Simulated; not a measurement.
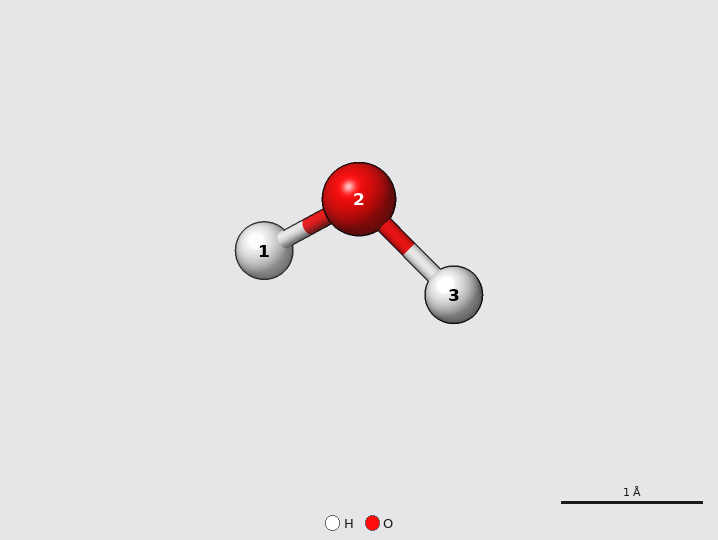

Orthographic view with a scale bar. The computed structure is the end point of a PBE0-D4/def2-TZVP optimisation.

Write Cartesian coordinates in Å in the frame of the picture: x to the right, y up, z towards the viewer, origin at the mean of the atomic positions.

```xyz
3
H2O
H   -0.67  -0.02  -0.40
O    0.00   0.35   0.17
H    0.67  -0.33   0.23
```

Time and hardware: the PBE0-D4/def2-TZVP relaxation behind this (3 atoms in its input) needed 0.5 s (wall time) on 8 threads of Arm Neoverse V1. The host was shared, so the time is rough. The program was a development build.
